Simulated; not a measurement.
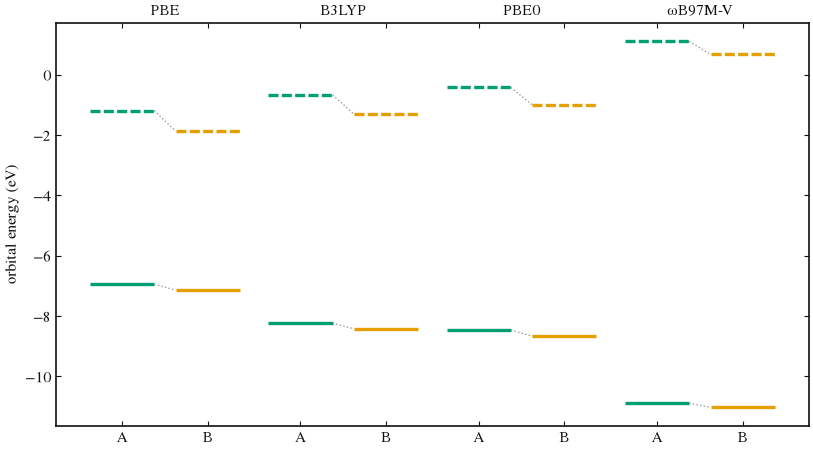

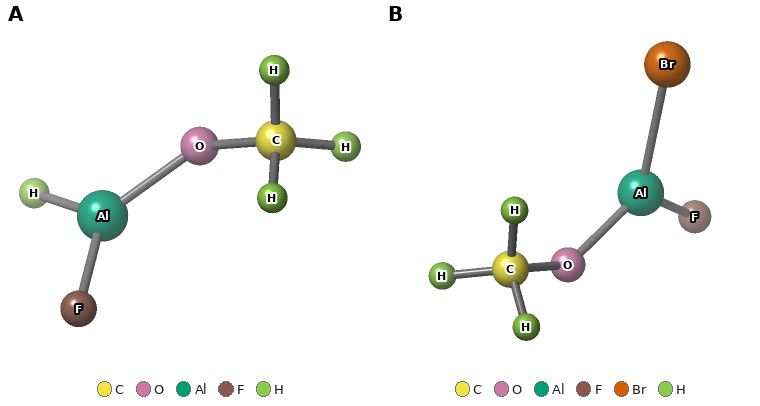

One change: A, CH₄AlFO (SMILES C[O][AlH][F]), becomes B, CH₃AlBrFO (SMILES C[O][Al]([F])[Br]). H on Al is replaced by Br. HOMO (solid) and LUMO (dashed) computed in def2-TZVPP at PBE0-D4/def2-TZVP geometries, both minima by their frequencies, gas phase. Empty levels above zero depend strongly on the basis.

### What does the change do to HOMO and LUMO?

PBE: the HOMO falls by 0.20 eV, the LUMO falls by 0.68 eV, and the separation goes from 5.75 to 5.27 eV. B3LYP: the HOMO falls by 0.18 eV, the LUMO falls by 0.63 eV, and the separation goes from 7.56 to 7.12 eV. PBE0: the HOMO falls by 0.20 eV, the LUMO falls by 0.58 eV, and the separation goes from 8.04 to 7.66 eV. ωB97M-V: the HOMO falls by 0.14 eV, the LUMO falls by 0.44 eV, and the separation goes from 11.99 to 11.69 eV.

### Do the functionals agree on the effect?

They agree on the direction for both levels; the HOMO shift lies between −0.20 and −0.14 eV and the LUMO shift between −0.68 and −0.44 eV, while the separations themselves differ by up to 6.4 eV between functionals.

Known limits of this run: one conformer of each flexible molecule.
